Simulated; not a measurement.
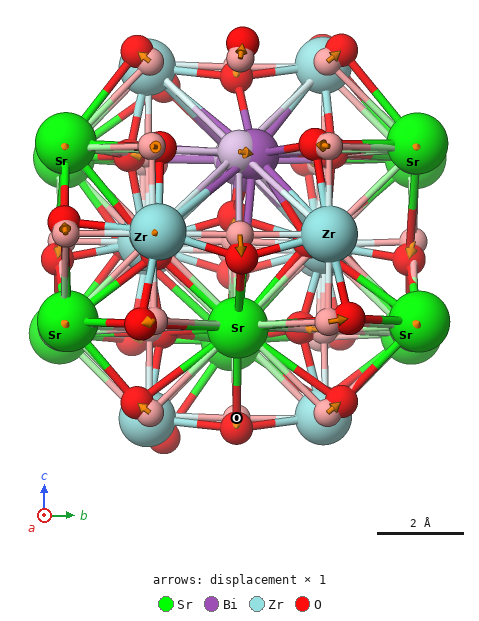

A relaxation of a defect cell of composition Sr$_{6}$Bi$_{2}$Zr$_{8}$O$_{24}$. The starting structure is drawn faded, the final one solid; orange arrows show the displacements, at their true length.

A ball-and-stick model of the atoms within 5.8 Å of the atom that moves most (axes of the cell of the calculation), seen from a free direction.

Computed with an electronic-structure code, DFT, PBEsol, PAW, plane waves.

Input file:
```yaml
crystal:
  lattice:
    - [8.260000, 0.000000, 0.000000]
    - [0.000000, 8.260000, 0.000000]
    - [0.000000, 0.000000, 8.260000]
  atoms:
    - { symbol: Sr, position: [0.998422, 0.001612, 0.999488] }
    - { symbol: Sr, position: [0.000511, 0.004226, 0.504053] }
    - { symbol: Sr, position: [0.000185, 0.500014, 0.999982] }
    - { symbol: Sr, position: [0.497467, 0.001561, 0.001014] }
    - { symbol: Sr, position: [0.500553, 0.001464, 0.498653] }
    - { symbol: Sr, position: [0.500801, 0.496911, 0.007087] }
    - { symbol: Bi, position: [0.995287, 0.500814, 0.495401] }
    - { symbol: Bi, position: [0.497579, 0.501020, 0.500020] }
    - { symbol: Zr, position: [0.245015, 0.249990, 0.251176] }
    - { symbol: Zr, position: [0.250527, 0.249501, 0.748910] }
    - { symbol: Zr, position: [0.252479, 0.749626, 0.248828] }
    - { symbol: Zr, position: [0.249062, 0.749539, 0.752731] }
    - { symbol: Zr, position: [0.752335, 0.253261, 0.247677] }
    - { symbol: Zr, position: [0.752102, 0.250337, 0.755128] }
    - { symbol: Zr, position: [0.748911, 0.751049, 0.242305] }
    - { symbol: Zr, position: [0.748470, 0.753238, 0.746574] }
    - { symbol: O, position: [0.252440, 0.252427, 0.001362] }
    - { symbol: O, position: [0.249555, 0.245756, 0.499120] }
    - { symbol: O, position: [0.248493, 0.748723, 0.999773] }
    - { symbol: O, position: [0.251069, 0.749974, 0.499424] }
    - { symbol: O, position: [0.753235, 0.252177, 0.003301] }
    - { symbol: O, position: [0.743886, 0.247767, 0.499753] }
    - { symbol: O, position: [0.743103, 0.748314, 0.998245] }
    - { symbol: O, position: [0.750145, 0.747820, 0.496309] }
    - { symbol: O, position: [0.002877, 0.251397, 0.249383] }
    - { symbol: O, position: [0.000211, 0.246913, 0.751079] }
    - { symbol: O, position: [0.005985, 0.746437, 0.251445] }
    - { symbol: O, position: [0.004927, 0.752321, 0.751520] }
    - { symbol: O, position: [0.502259, 0.251574, 0.244640] }
    - { symbol: O, position: [0.500396, 0.249973, 0.752680] }
    - { symbol: O, position: [0.501980, 0.745827, 0.245711] }
    - { symbol: O, position: [0.501621, 0.753412, 0.749675] }
    - { symbol: O, position: [0.249786, 0.001274, 0.250389] }
    - { symbol: O, position: [0.249730, 0.000046, 0.753716] }
    - { symbol: O, position: [0.256351, 0.496626, 0.247142] }
    - { symbol: O, position: [0.248350, 0.498006, 0.749787] }
    - { symbol: O, position: [0.750397, 0.002409, 0.250666] }
    - { symbol: O, position: [0.750365, 0.996608, 0.752581] }
    - { symbol: O, position: [0.755637, 0.495545, 0.250127] }
    - { symbol: O, position: [0.748608, 0.500031, 0.746415] }
  symmetry: { detect: false }
kpoints:
  mp_grid: { grid: [1, 1, 1], shift: [0.25, 0.25, 0.25] }
hamiltonian:
  xc: pbesol
scf:
  occupations: { method: fermi_dirac, width: 0.01 }
relax:
  f_tol: 0.03
  max_steps: 80
  escape_saddle: false
  adjacent_minimum: "off"
output:
  forces: true
  eigenvalues: true
  populations: true
```

Run as
```bash
dft run in.yaml --threads 8 --pin off --max-ram 13300MiB --runs-dir r --events-out ev --progress --plain
```

Q: Atoms of which element are displaced furthest, and by how much?

A: Oxygen: up to 0.63 Å, against 0.40 Å for bismuth.

Q: What happened in the run?

A: The largest moves, 0.63 Å, are those of O39 and O40. O39 goes along [−1 0 3]. Largest moves by element: O 0.63 Å, Bi 0.40 Å, Sr 0.25 Å, Zr 0.15 Å. The lattice vectors keep their values. Among the contacts that change: Bi8–O39 2.968 → 2.345 Å, Sr3–O39 2.890 → 3.500 Å, Sr1–O23 2.971 → 3.580 Å, Bi7–O40 2.907 → 2.305 Å. Among the angles between lasting bonds that change: Zr14–O40–Zr16 177.8° → 145.5°, Zr13–O39–Zr15 176.7° → 144.7°, Zr15–O24–Zr16 177.9° → 148.2°. The energy falls by 3.919 eV per cell of the calculation in 21 accepted moves (22 points after the start). The largest force component goes from 1.4 to 0.024 eV/Å. The line search rejected the trial step at point 18 of the run, counted from 0.

Limits of the set-up: the periodic images lie only 8.3 Å apart, so the values are limited by the cell's size.

The PBEsol relaxation behind this (40 atoms in its input) took 35 s of wall time on 8 threads of AMD EPYC 9R45. The host was shared, and the program was a development build.
